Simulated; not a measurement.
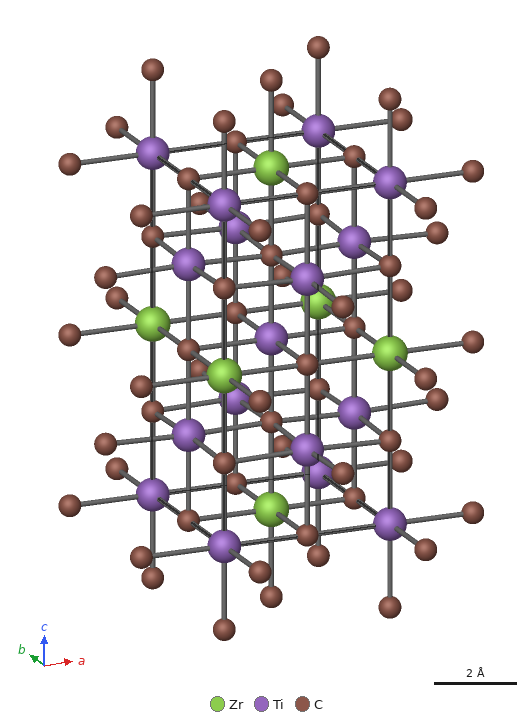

The figure gives a ball-and-stick picture of the atoms, viewed slightly off an axis. The conventional unit cell is outlined; an atom on or near a face, edge or corner is repeated at each equivalent position. Some neighbours outside the box are added.

ZrTi3C4, space group I4/mmm (No. 139), a = 4.449 Å, b = 4.449 Å, c = 8.858 Å, α = 90.00°, β = 90.00°, γ = 90.00°. The initial geometry was a structure type filled with these elements by a generator (whether the compound takes this form wasn't checked). Earlier steps of the study, as a rule a relaxation of our own, may have changed the cell and positions, so they can lie some per cent off the listed ones. It went into a calculation with the program.

This one geometry was computed with an electronic-structure code (DFT, plane waves, PAW) at three levels of theory: PBEsol, PBE and r2SCAN.

Question: Which level gives the highest pressure at this volume, and what does that say about its equilibrium volume?

Answer: Highest: PBE (0.0 GPa), which points to the largest equilibrium volume. Lowest, with the smallest volume: PBEsol (-6.5 GPa). Levels within 0.5 GPa of each other can't be told apart.

Question: How does the band gap change with the level of theory?

Answer: All levels give a metal.

Question: Collect the results in a table.

Answer:
| level | cutoff (eV) | k-mesh of the run's cell | gap (eV) | pressure (GPa) |
| --- | --- | --- | --- | --- |
| PBEsol | 420 | 12×12×12 | metal | -6.5 |
| PBE | 420 | 12×12×12 | metal | 0.0 |
| r2SCAN | 500 | 12×12×12 | metal | -0.5 |

Gaps are taken on the k-mesh, the band path or extra points of each run.

Wall times with 8 atoms in the input: PBE single point, 24 s; PBEsol single point, 24 s; r2SCAN single point, 37 s. They ran on 4 threads of Intel Xeon 6975P-C (Granite Rapids). Launch command: `dft run input.yaml --threads 4 --pin off --max-ram 8192MiB --backend cpu --events-out ev --progress --plain --runs-dir out`. Each time covers all that its run computed. The hosts were shared, so the times are rough. The program was a development build.
